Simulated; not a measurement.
**The perfect armchair graphene nanoribbon (N = 15, H edges)**

What gap, if any, does the armchair graphene nanoribbon (N = 15, H edges) have, and how does it change under strain?

Program: an electronic-structure code. Level of theory: DFT PBE, plane waves, PAW; relaxation of a wire's period, in the first sound run; inputs show where later runs differ. Results are calculated unless marked as measured.

### 1. Starting point

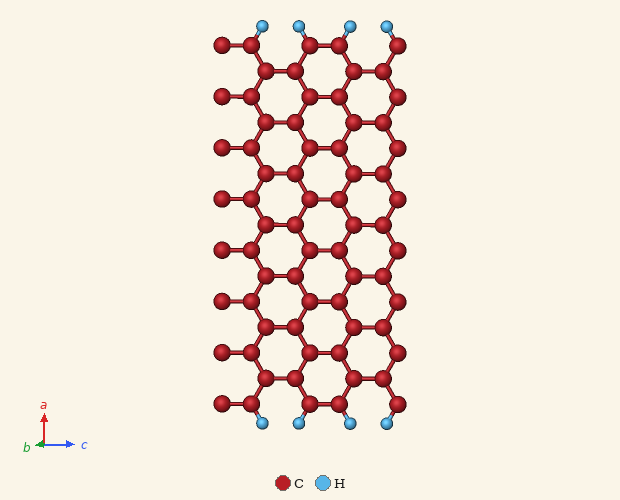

Start, viewed from the side, with the c axis across the page; carbon red, hydrogen blue. 1×1×2 cells are drawn. Some periodic images of atoms are drawn too.

The cell holds 34 atoms: 30 C and 4 H. Its edges and angles: a = 26.070 Å, b = 7.000 Å, c = 4.260 Å, α = 90.0°, β = 90.0°, γ = 90.0°. Vacuum lies along a and b. The structure's axis is c.

### 2. Relaxing the period

Band widths follow the bond lengths, so the wire is relaxed first. The atoms and the third cell vector are free; the box across stays fixed as vacuum. A Fermi-Dirac smearing is set since the result may be a metal. The pressure printed is a third of the stress's trace over the whole box, vacuum included; only the stress along the axis is relaxed.

The input, input.yaml:

```yaml
crystal:
  lattice:
    - [26.07, 0.0, 0.0]
    - [0.0, 7.0, 0.0]
    - [0.0, 0.0, 4.26]
  atoms:
    - { symbol: C, position: [0.169798511, 0.5, 0.0] }
    - { symbol: C, position: [0.264141133, 0.5, 0.0] }
    - { symbol: C, position: [0.358483754, 0.5, 0.0] }
    - { symbol: C, position: [0.452826376, 0.5, 0.0] }
    - { symbol: C, position: [0.547168998, 0.5, 0.0] }
    - { symbol: C, position: [0.641511619, 0.5, 0.0] }
    - { symbol: C, position: [0.735854241, 0.5, 0.0] }
    - { symbol: C, position: [0.830196863, 0.5, 0.0] }
    - { symbol: C, position: [0.169798511, 0.5, 0.333333333] }
    - { symbol: C, position: [0.264141133, 0.5, 0.333333333] }
    - { symbol: C, position: [0.358483754, 0.5, 0.333333333] }
    - { symbol: C, position: [0.452826376, 0.5, 0.333333333] }
    - { symbol: C, position: [0.547168998, 0.5, 0.333333333] }
    - { symbol: C, position: [0.641511619, 0.5, 0.333333333] }
    - { symbol: C, position: [0.735854241, 0.5, 0.333333333] }
    - { symbol: C, position: [0.830196863, 0.5, 0.333333333] }
    - { symbol: H, position: [0.134253932, 0.5, 0.458920188] }
    - { symbol: H, position: [0.865741442, 0.5, 0.458920188] }
    - { symbol: C, position: [0.216969822, 0.5, 0.5] }
    - { symbol: C, position: [0.311312444, 0.5, 0.5] }
    - { symbol: C, position: [0.405655065, 0.5, 0.5] }
    - { symbol: C, position: [0.499997687, 0.5, 0.5] }
    - { symbol: C, position: [0.594340308, 0.5, 0.5] }
    - { symbol: C, position: [0.68868293, 0.5, 0.5] }
    - { symbol: C, position: [0.783025552, 0.5, 0.5] }
    - { symbol: C, position: [0.216969822, 0.5, 0.833333333] }
    - { symbol: C, position: [0.311312444, 0.5, 0.833333333] }
    - { symbol: C, position: [0.405655065, 0.5, 0.833333333] }
    - { symbol: C, position: [0.499997687, 0.5, 0.833333333] }
    - { symbol: C, position: [0.594340308, 0.5, 0.833333333] }
    - { symbol: C, position: [0.68868293, 0.5, 0.833333333] }
    - { symbol: C, position: [0.783025552, 0.5, 0.833333333] }
    - { symbol: H, position: [0.134253932, 0.5, 0.874413146] }
    - { symbol: H, position: [0.865741442, 0.5, 0.874413146] }
kpoints:
  mp_grid: { grid: [1, 1, 19] }
scf:
  occupations: { method: fermi_dirac, width: 0.05 }
hamiltonian:
  xc: pbe
relax:
  cell: { fix: [a, b, alpha, beta, gamma] }
  max_steps: 45
  f_tol: 0.03
```

Started as:

```bash
dft run input.yaml --threads 4 --pin off --max-ram 16384MiB --backend cpu --events-out ev --progress --plain --runs-dir out
```

Numbers of over 12 decimals in the logs are rounded to 6 here.

What it wrote:

```text
Engine: dft, aarch64-unknown-linux-gnu
Pseudopotentials: kind: paw
Pseudopotential: C, paw, valence charge 4, recommended cutoff 420 eV (normal), C.paw
Pseudopotential: H, paw, valence charge 1, recommended cutoff 420 eV (normal), H.paw
Functional definition: PBE
  parameter kappa = 0.804
  parameter beta = 0.066725
  exchange = pbe_x(kappa = kappa, mu = beta*pi^2/3)
  correlation = pbe_c(beta = beta)
Crystal: 34 atoms, lattice volume = 777.407 Å³
Basis set: ecut = 420 eV, 15187 PW (Γ), exchange–correlation on 360×96×60 points (8 copies of the dense FFT grid, shifted against one another)
Bands: 96, of which v1, the nominal top of the filled ones, is band 62 counted from 1 (61 counted from 0)
Symmetry: 8 space group operations
Space group: Pmmm (ITA 47), of the structure as read, at distance tolerance 9.2e-5 Å
k-points: 10 of 19
Non-local potential: C, projectors of the file, l = 0: 2, l = 1: 2, l = 2: 1
Non-local potential: H, projectors of the file, l = 0: 2, l = 1: 1
PAW form: soft (Blöchl's): semilocal exchange-correlation on the pseudo side does not see the compensation charge
PAW one-centre angular grid: C, 110 points (default); XC on 64 Gauss nodes
PAW one-centre angular grid: H, 110 points (default); XC on 64 Gauss nodes
Initial density: superposition of atomic densities (neutral atoms: chi_scale 0, normalization atom), corrected by the library's trained network
Initial wavefunctions: pseudopotential atomic-orbital guess
Functional: x = pbe(κ = 0.804, μ = 0.219515), c = pbe(β = 0.066725)
SCF iter   1: F=—  HF=-7591.263781 eV  |F-HF|=—  |Δ(HF+E_count)|=         —  Δρ=2.61e-3  dr2=1.56e-1  ethr=1.77e-3  ⟨swp⟩=10.2  Hψ=5660  notcnv=0  defer=178
preconditioner: auto → Resta (q_TF=auto, 2.009 Å⁻¹)  ε∞=2.0  [insulator: Δε(μ)=0.435 eV  Ē_g=14.493 eV  σ=0.050 eV  W_gap=0.97  n_scr=118 (ndim 8)  ℏωp=14.8 eV  f_vac=0.580  D(μ)=0.05/eV (n_scr^D=0)  ε∞_Penn≈2.0  vacuum switching on, ρ_ref=1.5e-2 e/Å³]
SCF iter   2: F=—  HF=-7591.246278 eV  |F-HF|=—  |Δ(HF+E_count)|=   1.75e-2  Δρ=2.02e-3  dr2=1.03e-1  ethr=1.26e-4  ⟨swp⟩=2.1  Hψ=1499  notcnv=0  defer=270
SCF iter   3: F=—  HF=-7591.233908 eV  |F-HF|=—  |Δ(HF+E_count)|=   1.24e-2  Δρ=1.06e-3  dr2=2.29e-2  ethr=8.28e-5  ⟨swp⟩=2.0  Hψ=1037  notcnv=0  defer=270
SCF iter   4: F=—  HF=-7591.231354 eV  |F-HF|=—  |Δ(HF+E_count)|=   2.55e-3  Δρ=5.18e-4  dr2=3.67e-3  ethr=1.85e-5  ⟨swp⟩=1.8  Hψ=1051  notcnv=0  defer=270
SCF iter   5: F=—  HF=-7591.232088 eV  |F-HF|=—  |Δ(HF+E_count)|=   7.34e-4  Δρ=1.82e-4  dr2=1.92e-4  ethr=2.96e-6  ⟨swp⟩=2.6  Hψ=1634  notcnv=0  defer=272
SCF iter   6: F=—  HF=-7591.232500 eV  |F-HF|=—  |Δ(HF+E_count)|=   4.12e-4  Δρ=6.57e-5  dr2=3.20e-5  ethr=1.55e-7  ⟨swp⟩=2.0  Hψ=1144  notcnv=0  defer=272
SCF iter   7: F=—  HF=-7591.232763 eV  |F-HF|=—  |Δ(HF+E_count)|=   2.62e-4  Δρ=1.67e-5  dr2=2.50e-6  ethr=2.58e-8  ⟨swp⟩=2.0  Hψ=1159  notcnv=0  defer=272
SCF iter   8: F=—  HF=-7591.232762 eV  |F-HF|=—  |Δ(HF+E_count)|=   5.65e-7  Δρ=5.57e-6  dr2=1.51e-7  ethr=2.02e-9  ⟨swp⟩=2.0  Hψ=1206  notcnv=0  defer=272
SCF iter   9: F=-7591.232763 eV  HF=-7591.232763 eV  |F-HF|=3.87e-8  |Δ(HF+E_count)|=   1.00e-6  Δρ=1.84e-6  dr2=3.06e-8  ethr=8.06e-11  ⟨swp⟩=4.0  Hψ=2859  notcnv=0
SCF 1 converged in 9 iterations: F = -7591.232763 eV  dr2 = 3.06e-8
  greatest PAW one-centre occupation: 0.674 electrons in one spin orbital (limit 2), on the C atom at site 9 (counted from 0), in its partial waves of l = 0
relax step   1: F+E_penalty+E_count = -7591.23276332 eV  Δ(F+E_penalty+E_count) = +0.000e0 eV  max|allowed force component| = 2.336e0 eV/Å  Δτ_max = 0.0000 Å  P = +0.733 GPa  Ω = 777.407 Å³  fix = [a, b, alpha, beta, gamma]  reactions: a +0.766, b +0.115 GPa  (9 SCF iters, dr2 threshold 1.00e-7 eV, accepted)
Crystal: 34 atoms, lattice volume = 781.253 Å³
Basis set: ecut = 420 eV, 15279 PW (Γ), exchange–correlation on 360×96×60 points (8 copies of the dense FFT grid, shifted against one another)
Initial density: handed on by an earlier stage of this run
Initial wavefunctions: those handed on with the density
iter 1 solved again at ethr=6.59e-5 eV; its pass at ethr=3.10e-3 eV (dr2=8.17e-2 eV) is discarded
SCF iter   1: F=—  HF=-7591.453380 eV  |F-HF|=—  |Δ(HF+E_count)|=         —  Δρ=3.65e-3  dr2=8.31e-2  ethr=6.59e-5  ⟨swp⟩=7.2  Hψ=4257  notcnv=0  defer=2
preconditioner: auto → Resta (q_TF=auto, 2.008 Å⁻¹)  ε∞=2.1  [insulator: Δε(μ)=0.470 eV  Ē_g=14.158 eV  σ=0.050 eV  W_gap=0.98  n_scr=118 (ndim 8)  ℏωp=14.8 eV  f_vac=0.585  D(μ)=0.04/eV (n_scr^D=0)  ε∞_Penn≈2.1  vacuum switching on, ρ_ref=1.5e-2 e/Å³]
SCF iter   2: F=—  HF=-7591.435473 eV  |F-HF|=—  |Δ(HF+E_count)|=   1.79e-2  Δρ=1.56e-3  dr2=2.19e-2  ethr=6.59e-5  ⟨swp⟩=3.6  Hψ=1872  notcnv=0  defer=14
SCF iter   3: F=—  HF=-7591.435250 eV  |F-HF|=—  |Δ(HF+E_count)|=   2.23e-4  Δρ=8.67e-4  dr2=2.17e-2  ethr=1.77e-5  ⟨swp⟩=2.8  Hψ=1494  notcnv=0  defer=26
SCF iter   4: F=—  HF=-7591.432367 eV  |F-HF|=—  |Δ(HF+E_count)|=   2.88e-3  Δρ=3.44e-4  dr2=1.15e-3  ethr=1.75e-5  ⟨swp⟩=2.2  Hψ=1169  notcnv=0  defer=32
SCF iter   5: F=—  HF=-7591.432527 eV  |F-HF|=—  |Δ(HF+E_count)|=   1.60e-4  Δρ=1.30e-4  dr2=8.69e-5  ethr=9.30e-7  ⟨swp⟩=2.0  Hψ=1242  notcnv=0  defer=39
SCF iter   6: F=—  HF=-7591.432541 eV  |F-HF|=—  |Δ(HF+E_count)|=   1.40e-5  Δρ=4.23e-5  dr2=1.20e-5  ethr=7.01e-8  ⟨swp⟩=2.0  Hψ=1069  notcnv=0  defer=39
SCF iter   7: F=-7591.432543 eV  HF=-7591.432543 eV  |F-HF|=1.72e-7  |Δ(HF+E_count)|=   2.38e-6  Δρ=1.19e-5  dr2=9.36e-7  ethr=2.74e-9  ⟨swp⟩=4.6  Hψ=2976  notcnv=0
SCF 2 converged in 7 iterations: F = -7591.432543 eV  dr2 = 9.36e-7
  greatest PAW one-centre occupation: 0.676 electrons in one spin orbital (limit 2), on the C atom at site 15 (counted from 0), in its partial waves of l = 0
relax step   2: F+E_penalty+E_count = -7591.43254329 eV  Δ(F+E_penalty+E_count) = -1.998e-1 eV  max|allowed force component| = 7.021e-1 eV/Å  Δτ_max = 0.0436 Å  P = +0.233 GPa  Ω = 781.253 Å³  energy of the carried Pulay correction = -4.705e-3 eV  fix = [a, b, alpha, beta, gamma]  reactions: a +0.367, b +0.108 GPa  (7 SCF iters, dr2 threshold 3.40e-6 eV, accepted)
Crystal: 34 atoms, lattice volume = 782.078 Å³
Basis set: ecut = 420 eV, 15315 PW (Γ), exchange–correlation on 360×96×60 points (8 copies of the dense FFT grid, shifted against one another)
iter 1 solved again at ethr=1.18e-5 eV; its pass at ethr=3.10e-3 eV (dr2=1.46e-2 eV) is discarded
SCF iter   1: F=—  HF=-7591.453624 eV  |F-HF|=—  |Δ(HF+E_count)|=         —  Δρ=1.68e-3  dr2=1.47e-2  ethr=1.18e-5  ⟨swp⟩=3.7  Hψ=3761  notcnv=0
[...]
preconditioner: auto → Resta (q_TF=auto, 2.007 Å⁻¹)  ε∞=2.1  [insulator: Δε(μ)=0.489 eV  Ē_g=14.170 eV  σ=0.050 eV  W_gap=0.99  n_scr=118 (ndim 8)  ℏωp=14.8 eV  f_vac=0.583  D(μ)=0.03/eV (n_scr^D=0)  ε∞_Penn≈2.1  vacuum switching on, ρ_ref=1.5e-2 e/Å³]
SCF iter   2: F=—  HF=-7591.455917 eV  |F-HF|=—  |Δ(HF+E_count)|=   5.63e-4  Δρ=1.84e-5  dr2=2.83e-7  ethr=7.97e-10  ⟨swp⟩=3.1  Hψ=2112  notcnv=0  defer=20
SCF iter   3: F=—  HF=-7591.456085 eV  |F-HF|=—  |Δ(HF+E_count)|=   1.69e-4  Δρ=4.28e-6  dr2=6.33e-7  ethr=2.28e-10  ⟨swp⟩=2.3  Hψ=1404  notcnv=0  defer=20
SCF iter   4: F=—  HF=-7591.456093 eV  |F-HF|=—  |Δ(HF+E_count)|=   7.45e-6  Δρ=1.15e-6  dr2=2.41e-8  ethr=2.28e-10  ⟨swp⟩=2.0  Hψ=1014  notcnv=0  defer=20
SCF iter   5: F=—  HF=-7591.456093 eV  |F-HF|=—  |Δ(HF+E_count)|=   3.56e-7  Δρ=5.01e-7  dr2=1.48e-9  ethr=1.94e-11  ⟨swp⟩=2.0  Hψ=1063  notcnv=0  defer=20
SCF iter   6: F=—  HF=-7591.456093 eV  |F-HF|=—  |Δ(HF+E_count)|=   2.00e-9  Δρ=2.02e-7  dr2=3.69e-10  ethr=1.00e-12  ⟨swp⟩=5.0  Hψ=3148  notcnv=0
SCF iter   7: F=-7591.456093 eV  HF=-7591.456093 eV  |F-HF|=7.12e-9  |Δ(HF+E_count)|=   1.10e-9  Δρ=5.54e-8  dr2=3.26e-11  ethr=1.00e-12  ⟨swp⟩=4.0  Hψ=2857  notcnv=0
SCF 5 converged in 7 iterations: F = -7591.456093 eV  dr2 = 3.26e-11
relax step   5: F+E_penalty+E_count = -7591.45609306 eV  Δ(F+E_penalty+E_count) = -5.876e-3 eV  max|allowed force component| = 1.633e-2 eV/Å  Δτ_max = 0.0000 Å  P = +0.043 GPa  Ω = 782.200 Å³  fix = [a, b, alpha, beta, gamma]  reactions: a -0.009, b +0.131 GPa  stress off target by 5.81e-3 GPa on what of the cell is left free  SCF on the basis re-selected at this cell (its energy is not comparable with the rows above)  (7 SCF iters)
basis re-selected at this cell: Δ(F+E_penalty+E_count) = -5.876e-3 eV, ΔP = +0.010 GPa vs the last step (what re-selecting the basis moved, of the pressure what is left beyond the Pulay correction that the steps carried, after the strain that the cell walked since its last selection, with what the two solves' SCF thresholds leave and, on support functions, any second-order correction that the steps lacked; it is no m [...]
SCF converged after 7 iterations
Free energy (F): -7591.456093 eV
Harris-Foulkes:  -7591.456093 eV  (|F-HF|=7.12e-9)
Internal energy: -7591.455624 eV  (E = F + TS)
E sigma→0 (E₀):  -7591.455858 eV
Entropy (-TS):   -0.000469 eV (-0.014 meV/atom)
Fermi energy:    -0.148561 eV
--- Per-component energies (eV) ---
  E_band       = -1134.723056
  E_kinetic    = 2776.836089
  E_local      = -28007.321401  (includes V_loc(G=0)·N_el)
  E_nonlocal   = 825.800792
  E_hartree    = 12651.239674
  E_xc         = -1473.706572
  E_vxc        = -1825.859642  (∫ρ·V_xc dr)
  E_paw        = -2982.386873  (= ΣΔE_a)
  E_vpaw       = -206.653099  (= ΣTr[D̂ρ^β])
  E_aug_tail   = -0.005376  (compensation charges beyond the density's cutoff)
  E_ewald      = 8618.088043
  E_smearing   = -0.000469  (= −TS)
  E_closure    = 0.000000  (closes the sum)
  Σ components = -7591.456093   (vs F -7591.456093, Δ=0.00e0)
--- Forces (eV/Å), atoms counted from 1 ---
  atom   1  C     -0.00309222    -0.00000000     0.00384658
  atom   2  C     -0.00640653     0.00000000    -0.00393575
  atom   3  C      0.00004499     0.00000000    -0.01348296
  atom   4  C      0.00565963     0.00000000    -0.00342560
  atom   5  C     -0.00565963     0.00000000    -0.00342560
  atom   6  C     -0.00004499     0.00000000    -0.01348296
  atom   7  C      0.00640653     0.00000000    -0.00393575
  atom   8  C      0.00309222    -0.00000000     0.00384658
  atom   9  C     -0.00309222     0.00000000    -0.00384658
  atom  10  C     -0.00640653    -0.00000000     0.00393575
  atom  11  C      0.00004499    -0.00000000     0.01348296
  atom  12  C      0.00565963    -0.00000000     0.00342560
  atom  13  C     -0.00565963    -0.00000000     0.00342560
  atom  14  C     -0.00004499    -0.00000000     0.01348296
  atom  15  C      0.00640653    -0.00000000     0.00393575
  atom  16  C      0.00309222     0.00000000    -0.00384658
  atom  17  H      0.00425181    -0.00000000     0.00160176
  atom  18  H     -0.00425181    -0.00000000     0.00160176
  atom  19  C      0.00168314     0.00000000    -0.01633468
  atom  20  C      0.00670488     0.00000000    -0.00245653
  atom  21  C     -0.00654545     0.00000000    -0.00495078
  atom  22  C      0.00000000     0.00000000    -0.01240685
  atom  23  C      0.00654545     0.00000000    -0.00495078
  atom  24  C     -0.00670488     0.00000000    -0.00245653
  atom  25  C     -0.00168314     0.00000000    -0.01633468
  atom  26  C      0.00168314    -0.00000000     0.01633468
  atom  27  C      0.00670488    -0.00000000     0.00245653
  atom  28  C     -0.00654545    -0.00000000     0.00495078
  atom  29  C     -0.00000000    -0.00000000     0.01240685
  atom  30  C      0.00654545    -0.00000000     0.00495078
  atom  31  C     -0.00670488    -0.00000000     0.00245653
  atom  32  C     -0.00168314    -0.00000000     0.01633468
  atom  33  H      0.00425181     0.00000000    -0.00160176
  atom  34  H     -0.00425181     0.00000000    -0.00160176
  max |Σ_I F_I| component: 2.60e-18 eV/Å
--- Stress (GPa, compression-positive) ---
       -0.008990       0.000000       0.000000
        0.000000       0.131440      -0.000000
        0.000000      -0.000000       0.005814
  P = ⅓ Tr σ = 0.0428 GPa (0.428 kbar)
--- Relaxed structure (4 steps of the walk, 4 accepted, 1 SCFs on fresh bases) ---
  F+E_penalty+E_count = -7591.45609306 eV   max|allowed force component| = 1.633e-2 eV/Å   (the final SCF, on the basis selected at the relaxed cell)
  cell:  # Å, volume = 782.2001 Å³
    - [26.07, 0, 0]
    - [0, 7.0, 0]
    - [0, 0, 4.286263]
  atoms:
    - { symbol: C, position: [0.170136, 0.500000, 0.00675153] }
    - { symbol: C, position: [0.263516, 0.500000, -8.32012310966637e-5] }
    - { symbol: C, position: [0.358210, 0.500000, -0.000379854] }
    - { symbol: C, position: [0.452780, 0.500000, 0.000252998] }
    - { symbol: C, position: [0.547220, 0.500000, 0.000252998] }
    - { symbol: C, position: [0.641790, 0.500000, -0.000379854] }
    - { symbol: C, position: [0.736484, 0.500000, -8.320123109666416e-5] }
    - { symbol: C, position: [0.829864, 0.500000, 0.00675153] }
    - { symbol: C, position: [0.170136, 0.500000, 0.326582] }
    - { symbol: C, position: [0.263516, 0.500000, 0.333417] }
    - { symbol: C, position: [0.358210, 0.500000, 0.333713] }
    - { symbol: C, position: [0.452780, 0.500000, 0.333080] }
    - { symbol: C, position: [0.547220, 0.500000, 0.333080] }
    - { symbol: C, position: [0.641790, 0.500000, 0.333713] }
    - { symbol: C, position: [0.736484, 0.500000, 0.333417] }
    - { symbol: C, position: [0.829864, 0.500000, 0.326582] }
    - { symbol: H, position: [0.133391, 0.500000, 0.446646] }
    - { symbol: H, position: [0.866609, 0.500000, 0.446646] }
    - { symbol: C, position: [0.216323, 0.500000, 0.498791] }
    - { symbol: C, position: [0.311016, 0.500000, 0.500603] }
    - { symbol: C, position: [0.405413, 0.500000, 0.500147] }
    - { symbol: C, position: [0.5, 0.500000, 0.499750] }
    - { symbol: C, position: [0.594587, 0.500000, 0.500147] }
    - { symbol: C, position: [0.688984, 0.500000, 0.500603] }
    - { symbol: C, position: [0.783677, 0.500000, 0.498791] }
    - { symbol: C, position: [0.216323, 0.500000, 0.834542] }
    - { symbol: C, position: [0.311016, 0.500000, 0.832730] }
    - { symbol: C, position: [0.405413, 0.500000, 0.833186] }
    - { symbol: C, position: [0.5, 0.500000, 0.833583] }
    - { symbol: C, position: [0.594587, 0.500000, 0.833186] }
    - { symbol: C, position: [0.688984, 0.500000, 0.832730] }
    - { symbol: C, position: [0.783677, 0.500000, 0.834542] }
    - { symbol: H, position: [0.133391, 0.500000, 0.886687] }
    - { symbol: H, position: [0.866609, 0.500000, 0.886687] }
```

The job ended after 70 s (4 threads of Arm Neoverse V2, shared host; peak memory 2.2 GiB; 4.2 min of CPU time).

Step by step:

```csv
step,energy less that of the first step (eV),largest force component (eV/Å),pressure (GPa),volume (Å³)
1,0.0000,2.3364,0.73,777.41
2,-0.1998,0.7021,0.23,781.25
3,-0.2173,0.0650,0.06,782.08
4,-0.2175,0.0157,0.03,782.20
5*,-0.2233,0.0163,0.04,782.20
```

Relaxation steps marked * repeat the geometry before them on a plane-wave basis chosen anew for their cell, so energy and pressure can jump there.

Forces are held to the 8 operations that the run works with; a distortion that breaks them can't arise in this run.

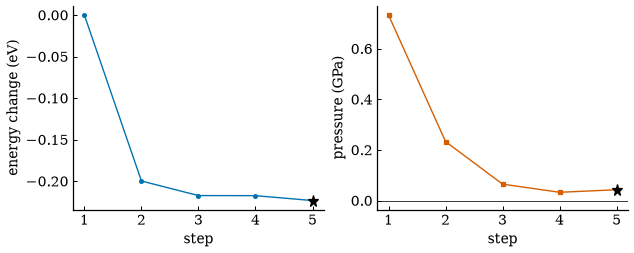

Energy and pressure along the relaxation. Stars mark steps on a basis chosen anew.

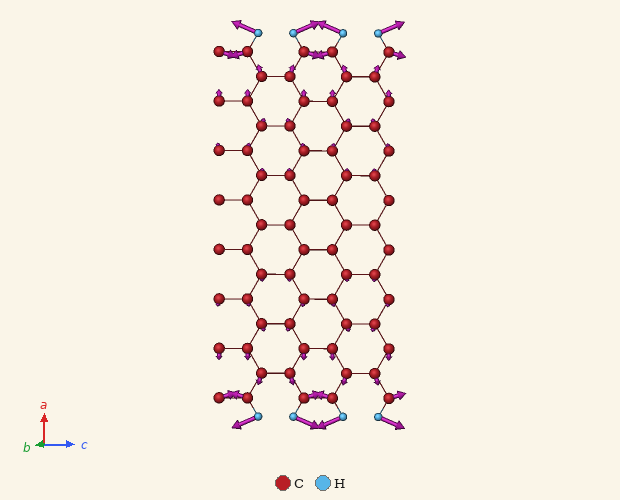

Displacements in the relaxation, exaggerated, measured against the changing cell; the longest in the cell stands for 0.06 Å. 1×1×2 cells are drawn. Some periodic images of atoms are drawn too.

```csv
cell as run,before,after,change
c (Å),4.260,4.286,+0.6 %
```

The atoms that moved most (Å, along periodic axes as changes of fractional coordinates times the final cell, across vacuum about the mean position):

```csv
atom,dx,dy,dz,length
H17,-0.023,0.000,-0.053,0.057
H18,0.023,0.000,-0.053,0.057
H33,-0.023,0.000,0.053,0.057
H34,0.023,0.000,0.053,0.057
C8,-0.009,0.000,0.029,0.030
C16,-0.009,0.000,-0.029,0.030
C1,0.009,0.000,0.029,0.030
C9,0.009,0.000,-0.029,0.030
```

This step gave:

```
energy at zero smearing    : -7591.4559 eV
cell length along the wire : 4.286 Å
```

The cell's length comes to 4.286 Å with spin left out.

[end of part 1 of 3]

[Logs are printed without paths, hosts, clocks, repeated set-up lines and the standing remarks that a program may print on its own settings, such as how far it seeks lower states.]

[Hosts, paths, dates, database ids (printed as entryN), source tags and the programs' standing remarks are cut or masked in the printed files.]
